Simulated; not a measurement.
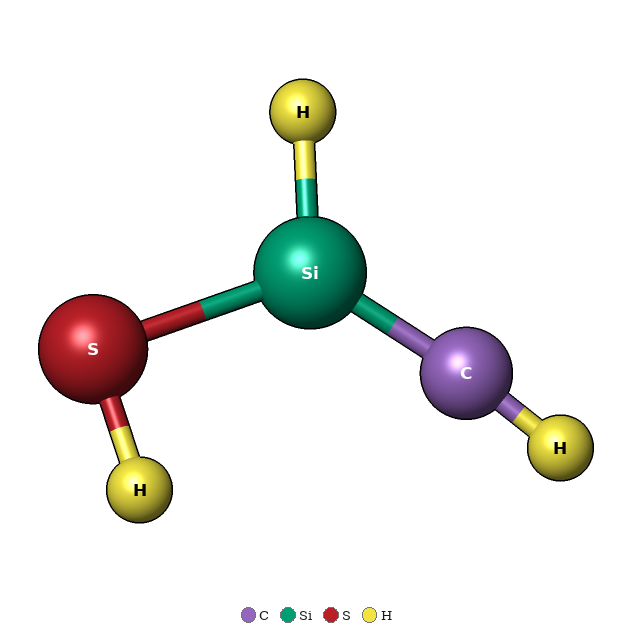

State: neutral, doublet. Computed geometry: PBE0-D4/def2-TZVP optimisation. No frequency run is at hand to confirm it as a minimum. Method: UHF-CCSD(T), frozen core/def2-TZVPP.

Predict the main results.

The species is CH₃SSi.
- ⟨S²⟩ of the determinant: 0.981
- T1 diagnostic: 0.038

The determinant isn't a pure spin state (⟨S²⟩ up to 0.98).

The CCSD(T)/def2-TZVPP run behind this (6 atoms in its input) took 28 s of wall time on 2 threads of Intel Xeon 6975P-C. The host was shared with other jobs. The program was a development build.
